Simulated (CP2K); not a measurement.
# Si2H3SF (SMILES F[SiH]1[SiH2]S1) at GFN2-xTB

Aim: the energy difference between two shapes of Si2H3SF at GFN2-xTB, from 2 runs. 

Program for the calculation: CP2K 2026.2.

1 further run of the same task is left out (set aside as unsound or not needed).

## 1. Starting point

Si2H3SF has 7 atoms, charge 0, and is taken as a singlet. As SMILES, `F[SiH]1[SiH2]S1`. The coordinates come from a GFN2-xTB relaxation.

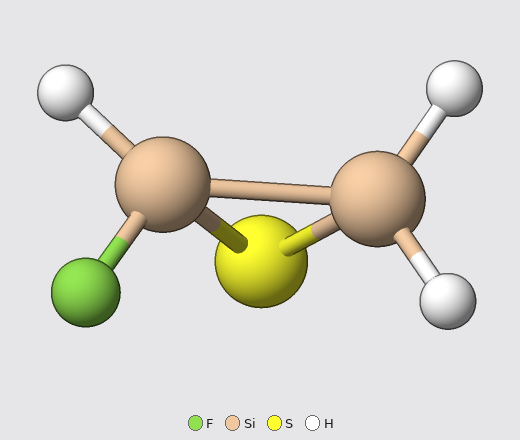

Viewed from a chosen angle; fluorine green, silicon light orange, sulfur yellow, hydrogen white.

## 2. Energy and gradient at GFN2-xTB

The input, molecule.inp:

```
&GLOBAL
   PROJECT molecule
   RUN_TYPE ENERGY_FORCE
   PRINT_LEVEL MEDIUM
&END GLOBAL

&FORCE_EVAL
   METHOD QS
   &DFT
      &QS
         METHOD XTB
         EPS_DEFAULT 1.0E-10
         &XTB
            GFN_TYPE TBLITE
            &TBLITE
               METHOD GFN2
            &END TBLITE
            CHECK_ATOMIC_CHARGES F
         &END XTB
      &END QS
      &POISSON
         PERIODIC NONE
         POISSON_SOLVER ANALYTIC
      &END POISSON
      &SCF
         SCF_GUESS ATOMIC
         EPS_SCF 1.0E-07
         MAX_SCF 150
         ADDED_MOS 2
         &DIAGONALIZATION
            ALGORITHM STANDARD
         &END DIAGONALIZATION
         &MIXING
            METHOD DIRECT_P_MIXING
            ALPHA 0.4
         &END MIXING
      &END SCF
      &PRINT
         &MOMENTS
            PERIODIC F
            REFERENCE COM
            MAX_MOMENT 1
         &END MOMENTS
         &MO ON
            ENERGIES T
            OCCUPATION_NUMBERS T
            NDIGITS 6
            &EACH
               QS_SCF 0
            &END EACH
            ADD_LAST NUMERIC
         &END MO
         &HIRSHFELD OFF
         &END HIRSHFELD
      &END PRINT
   &END DFT
   &SUBSYS
      &CELL
         ABC 12.6 10.6 11.8
         PERIODIC NONE
      &END CELL
      &COORD
         F     -2.288330     0.321770     0.266780
         Si    -0.877740     0.435680    -0.511260
         Si     1.009020    -0.107190     0.618490
         S      0.093870    -1.524420    -0.781590
         H     -1.243090     1.079310    -1.750370
         H      0.998570    -0.559100     2.002990
         H      2.307690     0.353950     0.154960
      &END COORD
      &TOPOLOGY
         &CENTER_COORDINATES
         &END CENTER_COORDINATES
      &END TOPOLOGY
   &END SUBSYS
   &PRINT
      &FORCES ON
      &END FORCES
   &END PRINT
&END FORCE_EVAL
```

Started as:

```bash
OMP_NUM_THREADS=1 cp2k.psmp -i molecule.inp > molecule.out 2>&1
```

The program printed:

```text
CP2K| version string:                                       CP2K version 2026.2
[...]
 GLOBAL| Method name                                                        CP2K
[...]
 GLOBAL| Run type                                                   ENERGY_FORCE
[...]
                             - Atoms:                                          7
[...]
                             - Spherical basis functions:                     34
[...]
 Number of electrons:                                                         24
[...]
  *** SCF run converged in    22 steps ***
[...]
  Fermi energy:                                                -0.28757325672301
[...]
 TB_DIPOLE| Moment [Debye]          1.76984421       3.63690154       1.17412708
 TB_DIPOLE| Derivative [a.u.]       0.00000000       0.00000000       0.00000000
[...]
 ENERGY| Total FORCE_EVAL ( QS ) energy [hartree]            -13.027446661037398
 FORCES| Atomic forces [hartree/bohr]
 FORCES|   Atom     x               y               z               |f|
 FORCES|      1 -1.27746689E-04 -1.07925354E-04  1.70955116E-04   2.39150058E-04
 FORCES|      2  1.76125807E-04  1.46045086E-04 -2.78144138E-04   3.60157783E-04
 FORCES|      3 -1.02628582E-04 -8.37471184E-05  4.63366529E-05   1.40332787E-04
 FORCES|      4 -7.41524089E-05  1.51326315E-04  2.78045774E-05   1.70796158E-04
 FORCES|      5  1.01790991E-04 -1.48346363E-04  1.14100957E-04   2.13042432E-04
 FORCES|      6 -7.01147319E-06  3.51018904E-05 -8.39745698E-05   9.12854416E-05
 FORCES|      7  3.36223546E-05  7.54554531E-06  2.92140388E-06   3.45822582E-05
 FORCES| Sum    -6.65700134E-17 -5.02832639E-17  1.80214730E-17
 FORCES| Total atomic force                                       8.53507282E-17
[...]
```

Wall time 1.5 s (1 thread of Intel Xeon Platinum 8259CL at 2.50GHz (Skylake/Cascade Lake), shared host); peak memory 0.19 GiB.

## 3. The distorted shape

The input, run.inp:

```
&GLOBAL
 PROJECT run
 RUN_TYPE ENERGY_FORCE
 PRINT_LEVEL MEDIUM
&END GLOBAL
&FORCE_EVAL
 METHOD Quickstep
 &DFT
  &QS
   METHOD XTB
   EPS_DEFAULT 1.0E-10
   &XTB
    GFN_TYPE TBLITE
    &TBLITE
     METHOD GFN2
    &END TBLITE
    CHECK_ATOMIC_CHARGES F
   &END XTB
  &END QS
  &POISSON
   PERIODIC NONE
   POISSON_SOLVER ANALYTIC
  &END POISSON
  &SCF
   SCF_GUESS ATOMIC
   EPS_SCF 1.0E-07
   MAX_SCF 150
   ADDED_MOS 2
   &DIAGONALIZATION
    ALGORITHM STANDARD
   &END DIAGONALIZATION
   &MIXING
    METHOD DIRECT_P_MIXING
    ALPHA 0.4
   &END MIXING
  &END SCF
  &PRINT
   &MOMENTS
    PERIODIC F
    REFERENCE COM
    MAX_MOMENT 1
   &END MOMENTS
   &MO ON
    ENERGIES T
    OCCUPATION_NUMBERS T
    NDIGITS 6
    &EACH
     QS_SCF 0
    &END EACH
    ADD_LAST NUMERIC
   &END MO
   &HIRSHFELD OFF
   &END HIRSHFELD
  &END PRINT
 &END DFT
 &SUBSYS
  &CELL
   ABC 12.7 10.7 11.7
   PERIODIC NONE
  &END CELL
  &COORD
   F     -2.392739     0.354873     0.360657
   Si    -0.933323     0.520516    -0.547401
   Si     0.985084    -0.089613     0.580185
   S      0.175295    -1.590067    -0.688359
   H     -1.286127     1.077057    -1.707366
   H      1.059046    -0.602151     1.983520
   H      2.309036     0.404978     0.141140
  &END COORD
  &TOPOLOGY
   &CENTER_COORDINATES
   &END CENTER_COORDINATES
  &END TOPOLOGY
 &END SUBSYS
 &PRINT
  &FORCES ON
  &END FORCES
 &END PRINT
&END FORCE_EVAL
```

Started as:

```bash
OMP_NUM_THREADS=1 cp2k.psmp -i run.inp > run.out 2>&1
```

The program printed:

```text
CP2K| version string:                                       CP2K version 2026.2
[...]
 GLOBAL| Method name                                                        CP2K
[...]
 GLOBAL| Run type                                                   ENERGY_FORCE
[...]
                             - Atoms:                                          7
[...]
                             - Spherical basis functions:                     34
[...]
 Number of electrons:                                                         24
[...]
  *** SCF run converged in    26 steps ***
[...]
  Fermi energy:                                                -0.29583228392859
[...]
 TB_DIPOLE| Moment [Debye]          1.54545497       4.16496889       0.23427397
 TB_DIPOLE| Derivative [a.u.]       0.00000000       0.00000000       0.00000000
[...]
 ENERGY| Total FORCE_EVAL ( QS ) energy [hartree]            -13.010616223705268
 FORCES| Atomic forces [hartree/bohr]
 FORCES|   Atom     x               y               z               |f|
 FORCES|      1  3.21228440E-02  4.15779946E-03 -2.24033289E-02   3.93836711E-02
 FORCES|      2  5.40404496E-03 -4.57610564E-02  8.71125314E-02   9.85488260E-02
 FORCES|      3  4.95382641E-03 -2.25476898E-04  1.04379844E-02   1.15560700E-02
 FORCES|      4 -1.27601574E-02  8.76187035E-03 -8.51134070E-03   1.76645099E-02
 FORCES|      5 -2.06595349E-02  2.51922129E-02 -5.88954450E-02   6.73062955E-02
 FORCES|      6 -1.69257723E-03  8.01282444E-03 -9.75636245E-03   1.27380054E-02
 FORCES|      7 -7.36844584E-03 -1.38173893E-04  2.01596123E-03   7.64049643E-03
 FORCES| Sum     6.93889390E-17  3.79470760E-17  1.03649728E-16
 FORCES| Total atomic force                                       1.30376652E-16
[...]
```

It took 1.6 s on 1 thread of Intel Xeon Platinum 8259CL at 2.50GHz (Skylake/Cascade Lake), shared host; peak memory 0.19 GiB.

## 4. What came out

Level: GFN2-xTB.

| quantity | value |
| --- | --- |
| first shape: total energy | -13.02745 Eh |
| first shape: dipole moment (from atomic charges alone) | 4.21 D |
| first shape: HOMO energy | -10.00 eV |
| first shape: LUMO energy | -6.93 eV |
| first shape: HOMO–LUMO gap | 3.07 eV |
| first shape: largest force on an atom | 0.019 eV/Å |
| distorted shape: total energy | -13.01062 Eh |
| distorted shape: dipole moment (from atomic charges alone) | 4.45 D |
| distorted shape: HOMO energy | -9.96 eV |
| distorted shape: LUMO energy | -7.15 eV |
| distorted shape: HOMO–LUMO gap | 2.80 eV |
| distorted shape: largest force on an atom | 5.068 eV/Å |
| energy change with the atoms displaced | 0.458 eV |

**Reading.** With the atoms displaced the energy rises by 0.46 eV (44.2 kJ/mol). The dipole (first shape) comes from point charges on the atoms alone, without atomic dipoles, so it is partial. The dipole (distorted shape) comes from point charges on the atoms alone, without atomic dipoles, so it is partial.
